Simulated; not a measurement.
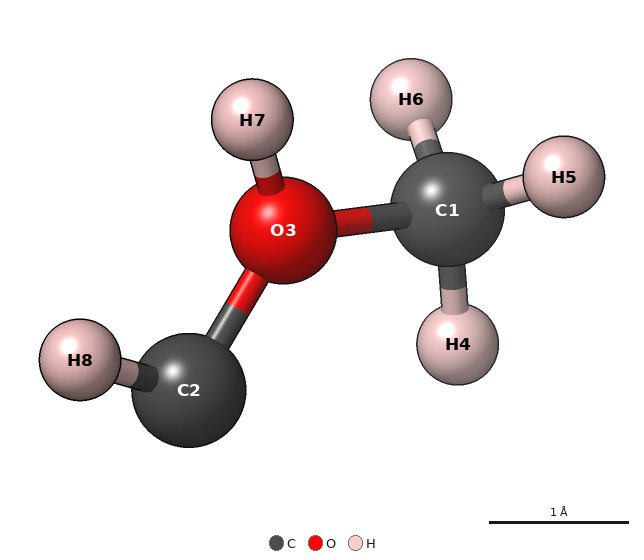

The atoms are numbered. The species has charge +1 and is a spin singlet. The computed structure is the end point of a PBE0-D4/def2-TZVP optimisation. No frequency run is at hand to confirm it as a minimum.

Describe the coordination of atom 3.

Answer. O3 has 3 neighbours (C1 at 1.51, C2 at 1.35, H7 at 0.99 Å); the arrangement is trigonal planar.

What is the geometry at C1?

Answer. C1 has 4 neighbours (O3 at 1.51, H4 at 1.09, H5 at 1.09, H6 at 1.09 Å); the arrangement is tetrahedral.

Describe the coordination of atom 2.

Answer. C2 has 2 neighbours (O3 at 1.35, H8 at 1.11 Å); the arrangement is bent.

Time and hardware: the PBE0-D4/def2-TZVP run behind this (8 atoms in its input) took 15 s (wall time) on 2 threads of Arm Neoverse V2. The host was shared with other jobs. The program was a development build.
